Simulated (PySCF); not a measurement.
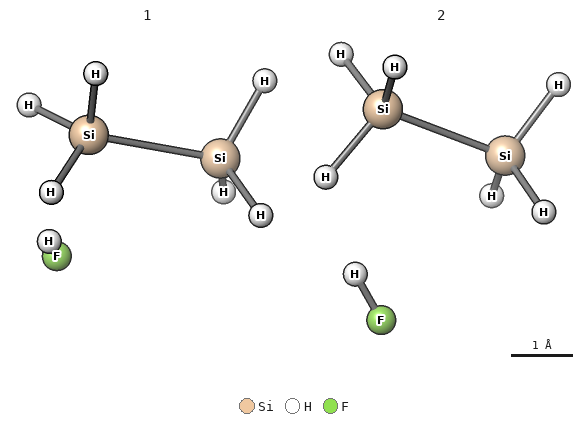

Two geometries of Si2H7F (started from a transition state, displaced along its imaginary mode), drawn at one scale. One is the start of a relaxation, the other its converged end. A ball-and-stick model, seen at a tilt.

Level of theory: RKS PBE0-D4/def2-TZVP, density fitting (PySCF). 

Which one is relaxed?

Structure 2 is the relaxed one. The largest move after the best rigid fit is that of the F atom, 1.21 Å. Largest moves by element: F 1.21 Å, H 0.90 Å, Si 0.43 Å. Near-neighbour distances that change, for instance: F–Si 2.206 → 3.539 Å, H–Si 1.888 → 2.786 Å, F–H 0.839 → 0.927 Å, H–Si 1.447 → 1.486 Å. Bond angles that change, for instance: H–Si–H 89.9° → 106.3°, H–Si–Si 120.2° → 111.6°, H–Si–H 112.6° → 106.4°. Groups turn about Si–Si by about 30°. The energy falls by 1.395 eV in 62 geometry steps.

Run time: the PBE0-D4/def2-TZVP run behind this (10 atoms in its input) took 17 min on 4 threads of Intel Xeon at 2.5 GHz. The host was shared with other jobs, which can slow a run.
